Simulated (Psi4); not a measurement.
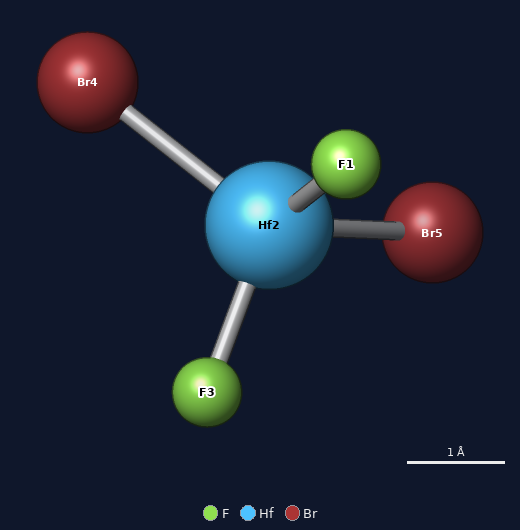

Fig. 1: The structure (ball-and-stick view, seen at a tilt; atoms are numbered from 1 in the order of the input). Sticks mark near contacts. Bond lengths as drawn: Br–Hf 2.48 Å and F–Hf 1.88 Å.

Single-point calculation, with input and output: HfBr$_{2}$F$_{2}$

The run: single-point calculation of HfBr$_{2}$F$_{2}$, SMILES [F][Hf]([F])([Br])[Br]. Method and program: MP2/def2-QZVPP, RHF, core potentials def2 (Psi4 1.11).

The geometry was optimised with PBE0/def2-TZVP.

Output
```
Psi4 1.11 release

   => Loading Basis Set <=

    Name: DEF2-QZVPP
    Role: ORBITAL
    Keyword: BASIS

    !!!  WARNING: ECP capability is in beta. Please check occupations closely.  !!!

         ---------------------------------------------------------
                                   SCF
                              RHF Reference
                        2 Threads,   3147 MiB Core
         ---------------------------------------------------------

  ==> Geometry <==

    Molecular point group: c1
    Full point group: C1

    Geometry (in Angstrom), charge = 0, multiplicity = 1:

       Center              X                  Y                   Z               Mass
    ------------   -----------------  -----------------  -----------------  -----------------
         F            0.001360254933    -0.390418031896    -2.162395035005    18.998403162730
         HF           0.001360254933    -0.390418031896    -0.281356035005   179.946557000000
         F            0.001360254933    -2.176432357339     0.309213866190    18.998403162730
         BR           2.042136766562     0.758684043697     0.545764050623    78.918337600000
         BR          -2.045893289370     0.749462767337     0.541898657176    78.918337600000

  Running in c1 symmetry.

  Rotational constants: A =      0.04661  B =      0.02254  C =      0.01807 [cm^-1]
  Rotational constants: A =   1397.44338  B =    675.84310  C =    541.80985 [MHz]
  Nuclear repulsion =  598.608315958994240

  Charge       = 0
  Multiplicity = 1
  Electrons    = 100
  Nalpha       = 50
  Nbeta        = 50

  ==> Algorithm <==

  SCF Algorithm Type is DF.
  DIIS enabled.
  MOM disabled.
  Fractional occupation disabled.
  Guess Type is SAD.
  Energy threshold   = 1.00e-08
  Density threshold  = 1.00e-08
  Integral threshold = 1.00e-12

  ==> Primary Basis <==

  Basis Set: DEF2-QZVPP
    Blend: DEF2-QZVPP
    Number of shells: 109
    Number of basis functions: 373
    Number of Cartesian functions: 472
    Spherical Harmonics?: true
    Max angular momentum: 4

  Core potential: DEF2-QZVPP
    Number of shells: 4
    Number of ECP primitives: 10
    Number of ECP core electrons: 60
    Max angular momentum: 3

   => Loading Basis Set <=

    Name: (DEF2-QZVPP AUX)
    Role: JKFIT
    Keyword: DF_BASIS_SCF

  ==> Integral Setup <==

  DFHelper Memory: AOs need 0.834 GiB; user supplied 2.305 GiB.
  SCF_SUBTYPE=INCORE selected. In-core MEM_DF algorithm will be used.
  Using in-core AOs.

  ==> MemDFJK: Density-Fitted J/K Matrices <==

    J tasked:                   Yes
    K tasked:                   Yes
    wK tasked:                   No
    Memory [MiB]:              2360
    Algorithm:                 Core
    Schwarz Cutoff:           1E-12
    Mask sparsity (%):      17.0504
    Fitting Condition:        1E-10

   => Auxiliary Basis Set <=

  Basis Set: (DEF2-QZVPP AUX)
    Blend: DEF2-UNIVERSAL-JKFIT
    Number of shells: 215
    Number of basis functions: 913
    Number of Cartesian functions: 1269
    Spherical Harmonics?: true
    Max angular momentum: 6

  Minimum eigenvalue in the overlap matrix is 4.0422425345E-04.
  Reciprocal condition number of the overlap matrix is 6.9057018225E-05.
    Using symmetric orthogonalization.

  ==> Pre-Iterations <==

  SCF Guess: Superposition of Atomic Densities via on-the-fly atomic UHF (no occupation information).

   -------------------------
    Irrep   Nso     Nmo
   -------------------------
     A        373     373
   -------------------------
    Total     373     373
   -------------------------

  ==> Iterations <==

                           Total Energy        Delta E     RMS |[F,P]|

   @DF-RHF iter SAD: -5387.19605791469894   -5.38720e+03   0.00000e+00
   @DF-RHF iter   1: -5391.04085562035652   -3.84480e+00   6.71070e-03 DIIS/ADIIS
   @DF-RHF iter   2: -5391.42074743340163   -3.79892e-01   4.62161e-03 DIIS/ADIIS
   @DF-RHF iter   3: -5391.74185834639229   -3.21111e-01   2.25496e-04 DIIS/ADIIS
   @DF-RHF iter   4: -5391.74448298003699   -2.62463e-03   1.01123e-04 DIIS/ADIIS
   @DF-RHF iter   5: -5391.74500200574403   -5.19026e-04   1.58256e-05 DIIS
   @DF-RHF iter   6: -5391.74503368608657   -3.16803e-05   6.02235e-06 DIIS
   @DF-RHF iter   7: -5391.74503820956579   -4.52348e-06   2.05927e-06 DIIS
   @DF-RHF iter   8: -5391.74503870555327   -4.95987e-07   4.95357e-07 DIIS
   @DF-RHF iter   9: -5391.74503875440860   -4.88553e-08   1.71982e-07 DIIS
   @DF-RHF iter  10: -5391.74503875955361   -5.14501e-09   4.94666e-08 DIIS
   @DF-RHF iter  11: -5391.74503875990013   -3.46517e-10   1.19219e-08 DIIS
   @DF-RHF iter  12: -5391.74503875991559   -1.54614e-11   3.84398e-09 DIIS
  Energy and wave function converged.

  ==> Post-Iterations <==

    Orbital Energies [Eh]
    ---------------------

    Doubly Occupied:

       1A   -490.033491     2A   -490.033420     3A    -65.174659
       4A    -65.174588     5A    -58.529278     6A    -58.529208
       7A    -58.529168     8A    -58.529152     9A    -58.529097
      10A    -58.529081    11A    -26.299633    12A    -26.299621
      13A     -9.847750    14A     -9.847679    15A     -7.456148
      16A     -7.456080    17A     -7.454679    18A     -7.454609
      19A     -7.454608    20A     -7.454538    21A     -3.198040
      22A     -3.197971    23A     -3.197231    24A     -3.197162
      25A     -3.197136    26A     -3.197067    27A     -3.195534
      28A     -3.195533    29A     -3.195461    30A     -3.195460
      31A     -3.006223    32A     -1.740439    33A     -1.716764
      34A     -1.677843    35A     -1.537639    36A     -1.510768
      37A     -1.019109    38A     -1.011241    39A     -0.698857
      40A     -0.692683    41A     -0.675242    42A     -0.673048
      43A     -0.667322    44A     -0.654180    45A     -0.509989
      46A     -0.488975    47A     -0.466231    48A     -0.453182
      49A     -0.451025    50A     -0.439056

    Virtual:

      51A      0.042480    52A      0.061739    53A      0.077253
      54A      0.082968    55A      0.088830    56A      0.098611
      57A      0.116884    58A      0.121939    59A      0.127578
      60A      0.178699    61A      0.207253    62A      0.214619
      63A      0.236069    64A      0.239345    65A      0.248773
      66A      0.254255    67A      0.265346    68A      0.293875
      69A      0.295680    70A      0.305350    71A      0.310736
      72A      0.352001    73A      0.366768    74A      0.375950
      75A      0.401950    76A      0.413593    77A      0.427773
      78A      0.430199    79A      0.464241    80A      0.496079
      81A      0.507067    82A      0.531823    83A      0.532077
      84A      0.554788    85A      0.560405    86A      0.563171
      87A      0.565933    88A      0.601807    89A      0.614304
      90A      0.637626    91A      0.643762    92A      0.668755
      93A      0.678370    94A      0.682672    95A      0.692610
      96A      0.718866    97A      0.723727    98A      0.732928
      99A      0.758886   100A      0.772839   101A      0.890986
     102A      0.899031   103A      0.930235   104A      0.967756
     105A      0.987787   106A      0.992718   107A      1.002377
     108A      1.024125   109A      1.039599   110A      1.062046
     111A      1.067380   112A      1.070985   113A      1.082908
     114A      1.086958   115A      1.116034   116A      1.144405
     117A      1.149782   118A      1.155477   119A      1.182303
     120A      1.196085   121A      1.204484   122A      1.210143
     123A      1.216464   124A      1.219873   125A      1.236664
     126A      1.284537   127A      1.305392   128A      1.308777
     129A      1.322849   130A      1.324427   131A      1.349439
     132A      1.356814   133A      1.403289   134A      1.411243
     135A      1.434469   136A      1.444183   137A      1.445585
     138A      1.486680   139A      1.518876   140A      1.577303
     141A      1.632301   142A      1.637314   143A      1.673430
     144A      1.676494   145A      1.739032   146A      1.748008
     147A      1.767964   148A      1.769599   149A      1.813002
     150A      1.832628   151A      1.841818   152A      1.859613
     153A      1.988472   154A      1.991823   155A      2.000200
     156A      2.003786   157A      2.009030   158A      2.031086
     159A      2.038925   160A      2.053807   161A      2.062737
     162A      2.088234   163A      2.093872   164A      2.114283
     165A      2.173343   166A      2.175646   167A      2.239350
     168A      2.265512   169A      2.286690   170A      2.299110
     171A      2.337188   172A      2.418130   173A      2.422055
     174A      2.441284   175A      2.442077   176A      2.473616
     177A      2.531210   178A      2.587821   179A      2.624454
     180A      2.643784   181A      2.696560   182A      2.785442
     183A      2.880164   184A      2.922777   185A      2.936647
     186A      2.942921   187A      2.951858   188A      2.969904
     189A      2.985891   190A      2.986547   191A      2.992617
     192A      2.992671   193A      2.994189   194A      2.995849
     195A      2.997815   196A      2.999057   197A      3.001529
     198A      3.013795   199A      3.026902   200A      3.043502
     201A      3.047937   202A      3.055921   203A      3.064410
     204A      3.069989   205A      3.073373   206A      3.103232
     207A      3.111547   208A      3.112940   209A      3.154312
     210A      3.164306   211A      3.190540   212A      3.252246
     213A      3.255908   214A      3.297028   215A      3.307026
     216A      3.348011   217A      3.353931   218A      3.453767
     219A      3.494830   220A      3.580068   221A      3.587997
     222A      3.740089   223A      3.826142   224A      3.912753
     225A      3.994459   226A      4.178611   227A      4.251713
     228A      4.381321   229A      4.395841   230A      4.404791
     231A      4.414658   232A      4.435010   233A      4.504529
     234A      4.544098   235A      4.568922   236A      4.572971
     237A      4.578264   238A      4.621493   239A      4.637476
     240A      4.647653   241A      4.658613   242A      4.742167
     243A      4.767831   244A      4.843726   245A      4.935531
     246A      5.004752   247A      5.015454   248A      5.060806
     249A      5.364073   250A      5.381060   251A      5.484981
     252A      5.485712   253A      5.494314   254A      5.519798
     255A      5.550253   256A      5.553312   257A      5.638035
     258A      5.672322   259A      5.691766   260A      5.694243
     261A      5.706422   262A      5.736297   263A      5.800264
     264A      5.881402   265A      5.943299   266A      5.963459
     267A      6.008417   268A      6.094609   269A      6.374865
     270A      6.377573   271A      6.954484   272A      6.961912
     273A      7.027959   274A      7.037055   275A      7.809922
     276A      7.846877   277A      8.416873   278A      8.532642
     279A      9.993334   280A      9.998578   281A      9.998699
     282A     10.003684   283A     10.025654   284A     10.046393
     285A     10.047453   286A     10.069244   287A     10.093494
     288A     10.095860   289A     10.098228   290A     10.101144
     291A     10.117325   292A     10.121257   293A     11.971069
     294A     11.972282   295A     11.973488   296A     11.974776
     297A     11.975336   298A     11.979119   299A     11.981144
     300A     11.985112   301A     11.985408   302A     11.985690
     303A     11.985757   304A     11.987661   305A     12.005046
     306A     12.007531   307A     12.010664   308A     12.011457
     309A     12.025995   310A     12.035940   311A     14.485780
     312A     14.485819   313A     14.496645   314A     14.514004
     315A     14.758845   316A     14.826747   317A     15.268611
     318A     15.278937   319A     15.280954   320A     15.294739
     321A     15.297779   322A     15.318638   323A     15.323663
     324A     15.335828   325A     15.426772   326A     15.480807
     327A     15.500853   328A     15.501350   329A     15.550740
     330A     15.562844   331A     15.876224   332A     16.000343
     333A     16.593129   334A     16.615801   335A     16.664164
     336A     16.685456   337A     16.841906   338A     16.891891
     339A     16.917846   340A     16.988994   341A     17.217615
     342A     17.219400   343A     29.959854   344A     30.031700
     345A     35.559073   346A     35.561565   347A     35.561669
     348A     35.564032   349A     35.575871   350A     35.585582
     351A     35.587026   352A     35.597298   353A     35.610499
     354A     35.611818   355A     35.612091   356A     35.614701
     357A     35.619381   358A     35.623367   359A     44.155476
     360A     45.599340   361A     46.957567   362A     55.412657
     363A     55.515925   364A     81.754347   365A     96.560844
     366A     96.602174   367A    288.604078   368A    288.731147
     369A    325.076918   370A    325.116287   371A    743.364287
     372A   1827.919780   373A   1827.994152

    Final Occupation by Irrep:
              A
    DOCC [    50 ]
    NA   [    50 ]
    NB   [    50 ]

  @DF-RHF Final Energy: -5391.74503875991559

   => Energetics <=

    Nuclear Repulsion Energy =            598.6083159589942397
    One-Electron Energy =               -8719.3609203915239050
    Two-Electron Energy =                2729.0075656726144189
    Total Energy =                      -5391.7450387599146779

Computation Completed

Properties will be evaluated at   0.000000,   0.000000,   0.000000 [a0]

Properties computed using the SCF density matrix

 Multipole Moments:

 ------------------------------------------------------------------------------------
     Multipole            Electronic (a.u.)      Nuclear  (a.u.)        Total (a.u.)
 ------------------------------------------------------------------------------------

 L = 1.  Multiply by 2.5417464519 to convert [e a0] to [Debye]
 Dipole X            :          0.1753424           -0.1713427            0.0039997
 Dipole Y            :        -47.2111034           47.2402590            0.0291557
 Dipole Z            :        -34.0173199           34.0401882            0.0228683
 Magnitude           :                                                    0.0372694

 ------------------------------------------------------------------------------------

	total time  =         30 seconds =       0.50 minutes

  //>>>>>>>>>>>>>>>>>>>>>>>>>>>>>>>>>>>//
  //               DFMP2               //
  //<<<<<<<<<<<<<<<<<<<<<<<<<<<<<<<<<<<//

   => Loading Basis Set <=

    Name: (DEF2-QZVPP AUX)
    Role: RIFIT
    Keyword: DF_BASIS_MP2

	 --------------------------------------------------------
	                          DF-MP2
	      2nd-Order Density-Fitted Moller-Plesset Theory
	              RMP2 Wavefunction,   2 Threads

	 --------------------------------------------------------

   => Auxiliary Basis Set <=

  Basis Set: (DEF2-QZVPP AUX)
    Blend: DEF2-QZVPP-RI
    Number of shells: 228
    Number of basis functions: 1130
    Number of Cartesian functions: 1659
    Spherical Harmonics?: true
    Max angular momentum: 6

	 --------------------------------------------------------
	                 NBF =   373, NAUX =  1130
	 --------------------------------------------------------
	   CLASS    FOCC     OCC    AOCC    AVIR     VIR    FVIR
	   PAIRS      20      50      30     323     323       0
	 --------------------------------------------------------

	-----------------------------------------------------------
	 ==================> DF-MP2 Energies <====================
	-----------------------------------------------------------
	 Reference Energy          =   -5391.7450387599155874 [Eh]
	 Singles Energy            =      -0.0000000000000000 [Eh]
	 Same-Spin Energy          =      -0.6596649965823336 [Eh]
	 Opposite-Spin Energy      =      -1.4336389158970790 [Eh]
	 Correlation Energy        =      -2.0933039124794126 [Eh]
	 Total Energy              =   -5393.8383426723949015 [Eh]
	-----------------------------------------------------------
	 ================> DF-SCS-MP2 Energies <==================
	-----------------------------------------------------------
	 SCS Same-Spin Scale       =       0.3333333333333333 [-]
	 SCS Opposite-Spin Scale   =       1.2000000000000000 [-]
	 SCS Same-Spin Energy      =      -0.2198883321941112 [Eh]
	 SCS Opposite-Spin Energy  =      -1.7203666990764948 [Eh]
	 SCS Correlation Energy    =      -1.9402550312706059 [Eh]
	 SCS Total Energy          =   -5393.6852937911862682 [Eh]
	-----------------------------------------------------------

	total time  =         11 seconds =       0.18 minutes

    Psi4 run time: 0:00:42.09
```

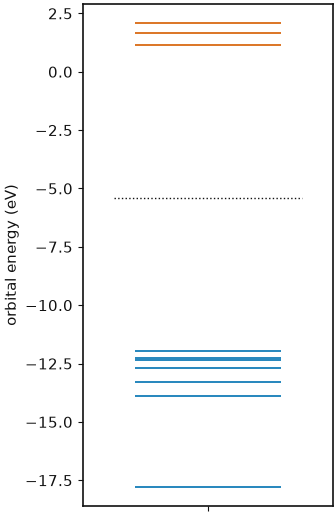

Fig. 2: Orbital energies near the frontier (SCF reference); the dotted line parts filled from empty levels, and levels within 0.02 eV of each other stand side by side. Highest filled −11.95 eV, lowest empty 1.16 eV, 13.11 eV apart.

This output came from the following input.

Input (br2f2hf.inp)
```
memory 3300 MB

molecule m {
  F
  Hf 1 1.881039
  F 2 1.881122 1 108.29717
  Br 2 2.483814 1 109.45121 3 119.3826
  Br 2 2.483611 1 109.35832 3 -119.10842
  units angstrom
  symmetry c1
}

set globals {
  basis def2-QZVPP
  scf_type df
  num_frozen_docc 20
}

e, wfn = energy("mp2", return_wfn=True)
```

Run as:
```bash
psi4 br2f2hf.inp br2f2hf.out -n 2
```

Key numbers

- outcome: converged
- total energy: −5393.838343 hartree
- SCF energy: −5391.745039 hartree
- MP2 energy: −5393.838343 hartree
- correlation energy: −2.093304 hartree
- basis functions: 373
- HOMO of the SCF reference: −11.95 eV
- LUMO of the SCF reference: 1.16 eV
- hardware: 2 threads of Intel Xeon @ 2.50GHz (Skylake/Cascade Lake), 189 GiB of memory available, shared host
- wall time: 45 s (CPU time 83 s)
- peak memory: 1.7 GiB
